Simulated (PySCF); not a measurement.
Consider C6H5BCl2 (phenyldichloroborane).

The calculation's input:

```
{"job": {"xc": "KT3", "basis": "pcSseg-1", "solvent": "chloroform", "kind": "nmr", "pop": true}, "charge": 0, "multiplicity": 1}
Cl     3.265169     1.436991    -0.423204
B      2.370700    -0.024351    -0.238561
Cl     3.252508    -1.504916    -0.230722
C      0.822358    -0.008024    -0.084037
C      0.103545     1.195263    -0.088816
C     -1.270549     1.209367     0.047842
C     -1.966418     0.019946     0.194805
C     -1.279020    -1.183328     0.203777
C      0.094882    -1.196736     0.065572
H      0.641144     2.125062    -0.201846
H     -1.802461     2.149158     0.040151
H     -3.041030     0.030674     0.301966
H     -1.817279    -2.112424     0.318949
H      0.625773    -2.137155     0.071959
```

Command:

```sh
OMP_NUM_THREADS=1 python ens_run.py task.json out
```

Geometry: GFN2-xTB.

Level of theory: KT3/pcSseg-1, SCF density, in a chloroform solvent model, non-relativistic (PySCF).

> Predict the electron density and electron localisation function between the atoms.

C–C (1.38 Å): the density is about 2.1 e/Å³ at the midpoint; the ELF peaks at about 0.95 between the atoms, as expected for a covalent bond.
C–B (1.56 Å): ρ is about 1.4 e/Å³ halfway; the ELF peaks at about 0.95 between the atoms: a covalent bond.
B–Cl (1.72 Å): ρ is about 1.4 e/Å³ halfway; the ELF peaks at about 0.90 between the atoms (a shared but strongly polarised pair).
C–H (1.08 Å): ρ at the midpoint is about 2 e/Å³; the ELF climbs to about 1 towards the hydrogen, as it does in any bond to H (a covalent bond by its length).

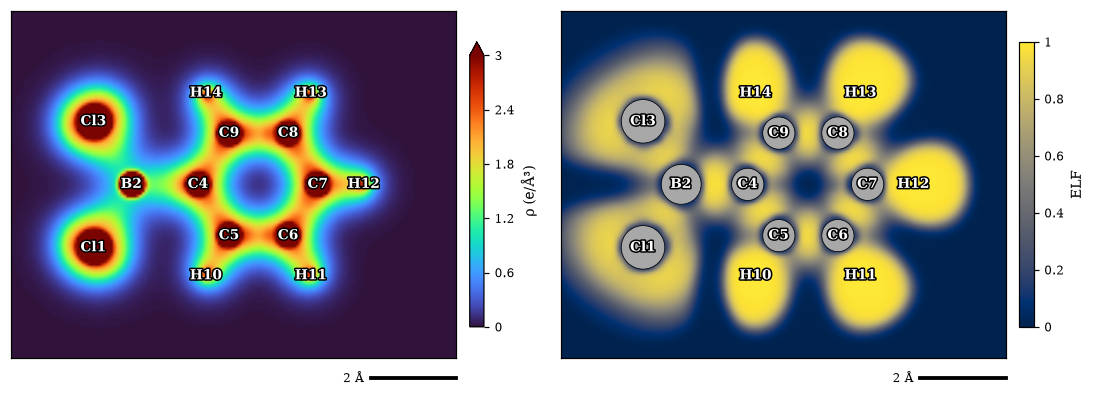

Computed electron density and electron localisation function on the molecular plane, in this order. Grey discs cover the atomic cores in the ELF map. 

The KT3/pcSseg-1 NMR shielding run behind this (14 atoms in its input) needed 29 s (wall time) on one thread of Arm Neoverse V1, with a peak memory of 0.82 GiB. The host was shared with other jobs, which can slow a run.
